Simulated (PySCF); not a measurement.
## NMR shielding calculation of CH₃F₃Ge

The run: NMR shielding calculation of CH₃F₃Ge (trifluoromethylgermane). Method and program: GIAO KT2/pcSseg-1 NMR shielding, non-relativistic, gas phase (PySCF 2.14.0).

The geometry comes from this level: GFN2-xTB, MD frame at 5188.5 fs, 600 K. Figures and captions count atoms from 1; the log counts them from 0 in places.

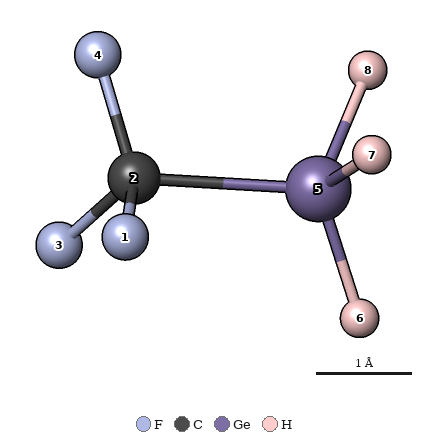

**Figure 1.** The structure (ball-and-stick view, seen at a tilt; atoms are numbered from 1 in the order of the input). Sticks mark near contacts. Bond lengths as drawn: C–F 1.35 to 1.36 Å, C–Ge 1.95 Å and Ge–H 1.45 to 1.58 Å.

## The input
```
{"job": {"kind": "nmr", "xc": "KT2", "basis": "pcSseg-1", "pop": false}, "charge": 0, "multiplicity": 1}
F      2.712936    -4.278287     2.143010
C      1.685845    -4.179861     1.255870
F      1.948530    -5.074295     0.262969
F      0.441467    -4.433284     1.726844
Ge     1.883335    -2.270735     0.932298
H      3.066976    -1.986056     0.136971
H      2.110850    -1.612420     2.265513
H      0.461808    -1.666740     0.617492
```

The first line tells a small driver script what to run in PySCF; the rest is the geometry in Å.

Hardware: 1 CPU thread, shared host.

Run as:
```bash
OMP_NUM_THREADS=1 python <driver script> task.json out
```

## What the program printed
```
coarse grid: 35912 points
cycle   1  E = -2429.0611981985  dE =  5.766e-03  |g| = 1.112e+00  |ddm| = 2.554e+00
cycle   2  E = -2428.6103958984  dE =  4.508e-01  |g| = 2.020e+00  |ddm| = 1.413e+00
cycle   3  E = -2429.2188869615  dE = -6.085e-01  |g| = 1.589e-01  |ddm| = 1.022e+00
cycle   4  E = -2429.2221512589  dE = -3.264e-03  |g| = 7.877e-02  |ddm| = 1.357e-01
cycle   5  E = -2429.2229279323  dE = -7.767e-04  |g| = 1.167e-02  |ddm| = 6.169e-02
cycle   6  E = -2429.2229522865  dE = -2.435e-05  |g| = 3.631e-03  |ddm| = 1.395e-02
cycle   7  E = -2429.2229542261  dE = -1.940e-06  |g| = 1.316e-03  |ddm| = 2.679e-03
final grid: 75176 points
cycle   8  E = -2429.2230357752  dE =  7.376e-07  |g| = 2.610e-03  |ddm| = 2.538e-03
cycle   9  E = -2429.2230323681  dE =  3.407e-06  |g| = 5.364e-03  |ddm| = 4.349e-03
cycle  10  E = -2429.2230368600  dE = -4.492e-06  |g| = 2.193e-04  |ddm| = 2.848e-03
cycle  11  E = -2429.2230368704  dE = -1.032e-08  |g| = 5.157e-05  |ddm| = 2.361e-04
cycle  12  E = -2429.2230368707  dE = -2.901e-10  |g| = 1.133e-05  |ddm| = 3.546e-05
```

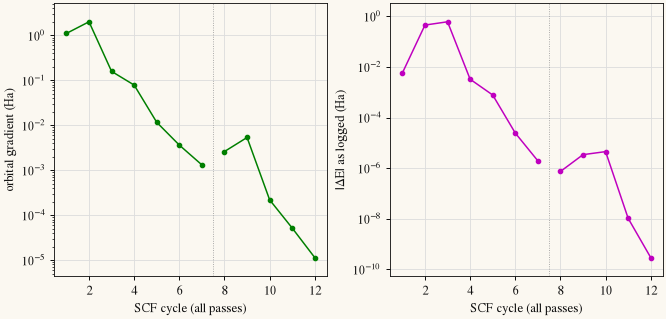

**Figure 2.** Convergence of the self-consistent field: orbital gradient and size of the energy change against the SCF cycle. The dotted line marks the change from a coarse to the final integration grid. The first 7 cycles use a coarse grid, the final grid takes over at cycle 8, and the field converges after 12 cycles in all.

```
converged SCF energy = -2429.2230368707

GIAO shielding tensors (ppm)
atom      isotropic    diamagn.    paramagn.     s11        s22        s33       span
  0 F      187.944     473.773    -285.829     87.376    193.056    283.400    196.024
  1 C       41.682     274.283    -232.601     27.857     42.418     54.772     26.915
  2 F      212.576     472.962    -260.386    121.069    205.698    310.961    189.893
  3 F      204.453     477.938    -273.485    105.124    211.944    296.293    191.169
  4 Ge    1578.815    2763.022   -1184.207   1494.139   1509.212   1733.093    238.955
  5 H       27.894      30.765      -2.871     21.331     22.984     39.368     18.037
  6 H       27.509      29.984      -2.476     21.284     23.240     38.001     16.717
  7 H       26.428      29.961      -3.533     20.572     22.211     36.501     15.929
```

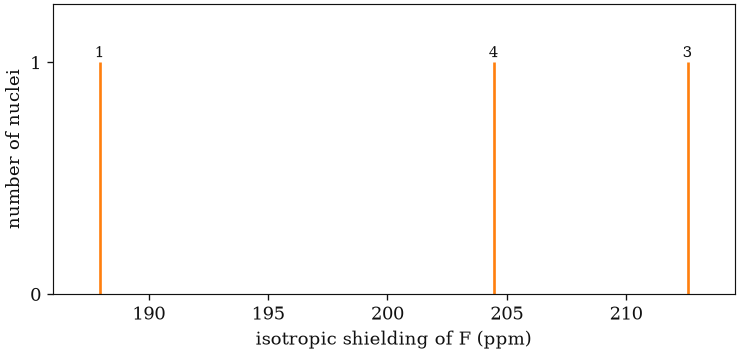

**Figure 3.** Isotropic shieldings of the fluorine nuclei in this fixed geometry, labelled by atom number; shielding grows to the right, so chemical shift grows to the left. The least shielded is F1 (187.9 ppm), the most shielded F3 (212.6 ppm).

## Results in brief

| quantity | value |
| --- | --- |
| outcome | converged |
| total energy | −2429.223037 hartree |
| HOMO | −7.78 eV |
| LUMO | −0.58 eV |
| dipole moment | 1.41 D |
| isotropic shielding, F | 187.9 to 212.6 ppm |
| isotropic shielding, C | 41.7 ppm |
| isotropic shielding, Ge | 1578.8 ppm |
| isotropic shielding, H | 26.4 to 27.9 ppm |
| wall time | 8.3 s |
| peak memory | 0.56 GiB |

Spin–orbit coupling is left out, which matters for the heavy atoms.

Hardware: one thread of Intel Xeon Platinum 8581C. The machine was shared with other jobs.
